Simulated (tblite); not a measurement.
Molecular dynamics, with input and output: Si3H8O

System: Si3H8O, SMILES [SiH3]O[SiH2][SiH3].
Method: GFN2-xTB Langevin dynamics, gas phase (tblite 0.8.0).

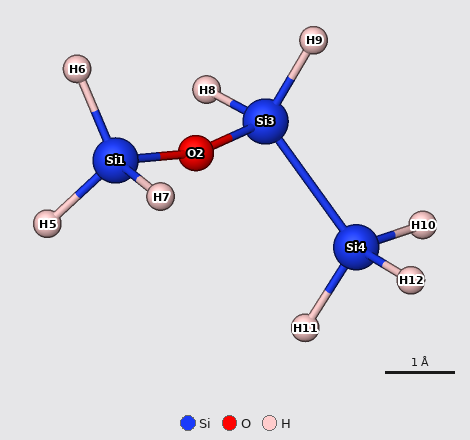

Figure 1. The starting structure (ball-and-stick view, seen at an oblique angle; atoms are numbered from 1 in the order of the input). Bond lengths as drawn: H–Si 1.46 to 1.47 Å, O–Si 1.61 to 1.63 Å and Si–Si 2.30 Å.

The input
```
{"job": {"kind": "md", "xc": "GFN2-xTB", "basis": "xTB", "temperature": 200, "steps": 2000, "every": 50}, "charge": 0, "multiplicity": 1}
Si     2.386435     0.399598     0.114425
O      0.861778    -0.131470     0.107003
Si    -0.500139    -1.019364     0.114899
Si    -2.231714     0.455931    -0.232818
H      2.666258     0.832153    -1.252940
H      3.263666    -0.694755     0.526432
H      2.405159     1.503566     1.071356
H     -0.314496    -2.042303    -0.924041
H     -0.497233    -1.717391     1.407891
H     -3.516207    -0.256090    -0.227056
H     -2.173001     1.163535    -1.518689
H     -2.349309     1.505904     0.787512
```

The first line tells a small driver script what to run in tblite; the rest is the geometry in Å.

Machine: 1 CPU thread, shared host.

Launched with:
```bash
OMP_NUM_THREADS=1 python <driver script> task.json out
```

Log
```
t/fs     T/K      E/eV
    0.0   174.3   -365.56968
   25.0   124.7   -365.38839
   50.0   192.1   -365.32072
   75.0   258.6   -365.36414
  100.0   220.2   -365.36718
  125.0   230.7   -365.32047
  150.0   256.9   -365.37134
  175.0   295.0   -365.32430
  200.0   264.6   -365.32345
  225.0   251.5   -365.25576
  250.0   251.9   -365.31012
  275.0   251.3   -365.37504
  300.0   218.4   -365.26332
  325.0   273.4   -365.31926
  350.0   272.9   -365.30562
  375.0   227.9   -365.25008
  400.0   223.1   -365.22654
  425.0   263.6   -365.32329
  450.0   229.6   -365.25538
  475.0   247.9   -365.29008
  500.0   225.8   -365.28130
  525.0   207.0   -365.32661
  550.0   152.6   -365.34828
  575.0   153.4   -365.38933
  600.0   151.2   -365.40952
  625.0   129.4   -365.27457
  650.0   196.0   -365.34368
  675.0   156.6   -365.34374
  700.0   192.4   -365.37039
  725.0   207.4   -365.36933
  750.0   170.5   -365.35605
  775.0   245.1   -365.36943
  800.0   289.6   -365.34267
  825.0   248.7   -365.21968
  850.0   248.5   -365.28477
  875.0   255.3   -365.31765
  900.0   268.9   -365.36321
  925.0   269.5   -365.28423
  950.0   292.1   -365.31864
  975.0   270.8   -365.37746
 1000.0   142.1   -365.23210
```

Trajectory as extended XYZ (Å, eV, eV/Å), 8 of the 41 frames kept, from step=0 to step=40
```
12
Properties=species:S:1:pos:R:3:forces:R:3 step=0 time_fs=0.0 energy=-365.56968 temperature=174.3
Si    2.3864    0.3996    0.1144    0.0015   0.0005   0.0000
O     0.8618   -0.1315    0.1070   -0.0002   0.0024  -0.0002
Si   -0.5001   -1.0194    0.1149    0.0004   0.0005   0.0019
Si   -2.2317    0.4559   -0.2328   -0.0009  -0.0006  -0.0025
H     2.6663    0.8322   -1.2529    0.0029   0.0033  -0.0010
H     3.2637   -0.6948    0.5264   -0.0012  -0.0001  -0.0015
H     2.4052    1.5036    1.0714   -0.0036  -0.0009  -0.0025
H    -0.3145   -2.0423   -0.9240   -0.0008  -0.0018   0.0047
H    -0.4972   -1.7174    1.4079   -0.0067  -0.0052  -0.0017
H    -3.5162   -0.2561   -0.2271    0.0068  -0.0011   0.0032
H    -2.1730    1.1635   -1.5187    0.0013   0.0031   0.0001
H    -2.3493    1.5059    0.7875    0.0003  -0.0002  -0.0006
12
Properties=species:S:1:pos:R:3:forces:R:3 step=6 time_fs=150.0 energy=-365.37134 temperature=256.9
Si    2.0881    0.4609    0.1554    1.0950   0.5333   0.3436
O     0.5035    0.2147    0.0610    0.6401   0.1365  -0.2599
Si   -0.7198   -0.8187    0.1263   -1.3106  -0.3620   0.1032
Si   -2.4931    0.6260   -0.1264   -0.0836  -0.8332   0.2066
H     2.2308    1.9408    0.1638   -0.1592  -0.4651  -0.0347
H     2.7984   -0.1432   -0.9778   -0.2271   0.0009   0.0106
H     2.6775   -0.1052    1.3991   -0.3262   0.0974  -0.3100
H    -0.6827   -1.9869   -0.8032    0.2952   0.3891   0.3074
H    -0.7351   -1.2626    1.5210    0.1653  -0.3444   0.0219
H    -3.3846    0.5804    1.0365   -0.0558  -0.0260   0.0163
H    -3.3018    0.2772   -1.2764   -0.2824  -0.0683  -0.2859
H    -2.1597    1.9983   -0.2854    0.2493   0.9419  -0.1190
12
Properties=species:S:1:pos:R:3:forces:R:3 step=11 time_fs=275.0 energy=-365.37504 temperature=251.3
Si    1.9551    0.7893    0.1550   -0.3810   0.2020   0.4733
O     0.6046   -0.1065    0.0514   -0.2327  -0.0722   0.2856
Si   -0.7427   -0.8571    0.6458    0.3881   0.0520  -1.0709
Si   -2.6384    0.2917   -0.0425    0.6087   0.9001   0.4668
H     1.9308    1.4210    1.4840   -0.0259   0.0774  -0.0314
H     1.7494    1.8405   -0.8558    0.2302  -0.3414   0.0242
H     3.1303   -0.0875    0.2108   -0.1512   0.0355  -0.3770
H    -0.5735   -2.1514   -0.0801   -0.1511   0.2350   0.3373
H    -0.5884   -1.0391    2.0691    0.1000  -0.0715   0.4052
H    -3.6866    0.6260    0.9468    0.2680  -0.0496  -0.0255
H    -3.2962   -0.5220   -0.9939   -0.6382  -0.7355  -0.7862
H    -2.3826    1.5499   -0.8022   -0.0147  -0.2319   0.2986
12
Properties=species:S:1:pos:R:3:forces:R:3 step=17 time_fs=425.0 energy=-365.32329 temperature=263.6
Si    1.5298    0.9722    0.1296   -0.5872   0.1209  -0.3116
O     0.5882   -0.0703    0.9479   -0.0534   0.3202   0.1030
Si   -0.6015   -1.1737    0.8827   -0.5863  -0.1820  -0.6006
Si   -2.6725   -0.2981    0.0982    0.8769  -0.9115  -0.2430
H     2.0678    1.8170    1.2397   -0.1984  -0.3015  -0.6540
H     0.6279    1.6102   -0.9446    0.6243  -0.1643   0.8357
H     2.4312    0.0899   -0.6186    0.2000   0.2302   0.1318
H    -0.0536   -2.2120   -0.0203   -0.1395   0.0802   0.0196
H    -0.6320   -1.8187    2.1984    0.0394   0.2130   0.1046
H    -3.6124   -0.3389    1.1828   -0.4984  -0.1157   0.4971
H    -3.1996   -1.1887   -0.9850    0.1581   0.2984   0.3458
H    -2.8214    1.0535   -0.3911    0.1645   0.4122  -0.2285
12
Properties=species:S:1:pos:R:3:forces:R:3 step=23 time_fs=575.0 energy=-365.38933 temperature=153.4
Si    1.5211    0.8778    0.5564    1.2182   0.9200   0.1624
O     0.6789   -0.4284    0.8957   -0.8590  -0.6537   0.2523
Si   -0.5194   -1.5652    0.9255    0.3164   0.1736  -0.0607
Si   -2.5291   -0.6722    0.1971    0.5938   0.0469  -1.1761
H     2.2756    1.3701    1.7591   -0.6348  -0.2082  -0.2382
H     0.7019    1.9303   -0.0604   -0.0470  -0.2150   0.1400
H     2.6264    0.4769   -0.3174   -0.1634  -0.1156  -0.2288
H     0.1657   -2.6524    0.2120   -0.1891  -0.0016  -0.0231
H    -0.6720   -1.9821    2.3304    0.1624   0.0704  -0.0067
H    -3.3584   -0.3960    1.3223   -0.6503   0.0507   0.6699
H    -3.2745   -1.4885   -0.8115    0.2333   0.1740   0.4273
H    -2.3880    0.6532   -0.4644    0.0194  -0.2413   0.0816
12
Properties=species:S:1:pos:R:3:forces:R:3 step=29 time_fs=725.0 energy=-365.36933 temperature=207.4
Si    1.3316    0.9936    0.3974   -0.5804  -0.8569  -0.6306
O     0.6507   -0.4421    0.7242    0.2546   0.2650   0.0697
Si   -0.5019   -1.5809    0.6366    0.0160  -0.1870  -0.1245
Si   -2.5475   -0.4767    0.3888    0.7454  -0.9624  -1.0537
H     2.1526    1.1811    1.5325    0.6845   0.2466   0.6175
H     0.2324    1.8914    0.2543   -0.6149   0.7361   0.1556
H     1.8651    0.9306   -0.9514    0.4248  -0.1121  -0.0881
H    -0.0039   -2.3841   -0.5166   -0.3144   0.1031   0.2032
H    -0.2099   -2.3870    1.8401   -0.1602   0.1025  -0.0891
H    -3.2882   -0.0427    1.5238   -0.3966   0.2408   0.7301
H    -3.4000   -1.4082   -0.4006    0.0286   0.2311   0.2288
H    -2.3292    0.6740   -0.4854   -0.0874   0.1932  -0.0187
12
Properties=species:S:1:pos:R:3:forces:R:3 step=34 time_fs=850.0 energy=-365.28477 temperature=248.5
Si    1.4337    1.1420    0.4584   -1.1854  -0.1602   0.8290
O     0.5427   -0.2372    0.5086    1.2004   1.0411   0.1152
Si   -0.4524   -1.4875    0.3335    0.0832  -0.1038  -0.7386
Si   -2.5629   -0.6784    0.6692   -0.0226  -1.3852   0.6859
H     2.8701    0.9444    0.7180   -0.3972  -0.1149  -0.0666
H     0.6582    1.9371    1.4755    0.6155  -0.2195  -0.1596
H     1.0886    1.8040   -0.7809    0.1980  -0.0079  -0.4446
H    -0.0099   -1.9661   -1.0034   -0.2989  -0.0786   0.1725
H    -0.0293   -2.4994    1.2730    0.1964  -0.2926   0.3372
H    -2.6542    0.3296    1.7246   -0.1588   0.0673  -0.0824
H    -3.3211   -1.9412    1.1159    0.2123   0.8785  -0.1954
H    -3.1317   -0.2841   -0.5844   -0.4429   0.3759  -0.4526
12
Properties=species:S:1:pos:R:3:forces:R:3 step=40 time_fs=1000.0 energy=-365.23210 temperature=142.1
Si    1.4081    0.9847    1.0876    0.8339   1.1542   0.6969
O     0.5544   -0.2664    0.6394   -0.2322  -0.1411   0.0743
Si   -0.3300   -1.3950   -0.1063    0.5533   0.0538   0.4401
Si   -2.3613   -1.1285    0.8385   -0.7972  -0.8330   0.3573
H     2.7324    0.3531    1.2688   -0.1641   0.3150   0.1545
H     0.7740    1.5814    2.3414    0.3606  -0.4345  -0.7568
H     1.5059    2.0323    0.0314   -0.1748  -0.3587   0.2772
H    -0.1783   -0.9467   -1.4602   -0.0429  -0.0941  -0.8067
H     0.4717   -2.5907    0.1518   -0.0858  -0.1944  -0.1390
H    -2.7459    0.0478    1.6614    0.1451  -0.3052  -0.2807
H    -2.6207   -2.3757    1.6836   -0.0643   0.7425  -0.3826
H    -3.1943   -1.2129   -0.3849   -0.3315   0.0955   0.3654
```

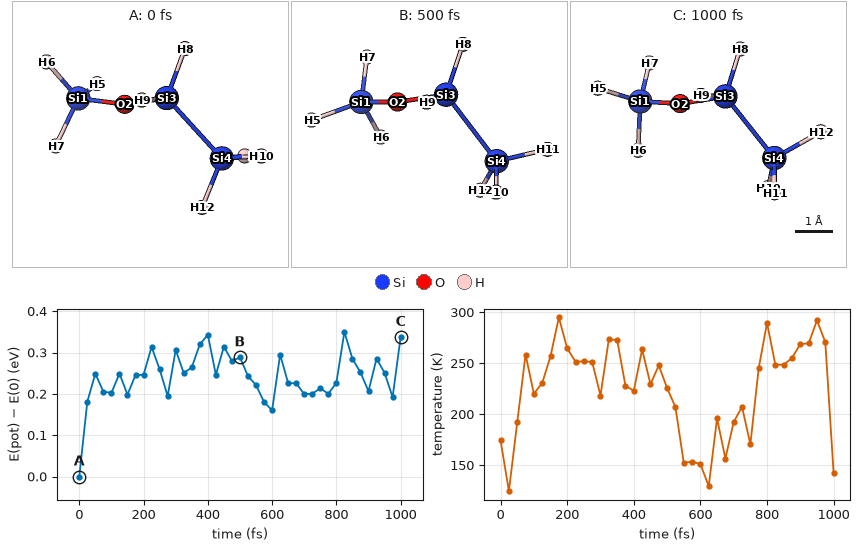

Figure 2. Frames of the molecular dynamics (ball-and-stick, seen at a tilt) above the curves, on which the letters mark them. The trajectory kept here has 41 frames over 1000 fs. The temperature starts at 174 K, ranges from 125 to 295 K and averages 213 K over the second half. The potential energy ends 0.338 eV above its first value. After an unweighted best fit of the last frame on the first, the root-mean-square displacement is 1.94 Å.

Results in brief

- outcome: finished
- mean temperature over the second half: 213 K
- trajectory: 41 frames kept, 1000 fs
- wall time: 20 s
- peak memory: 0.18 GiB

Hardware used: one thread of Intel Xeon at 2.5 GHz. The machine was shared with other jobs.
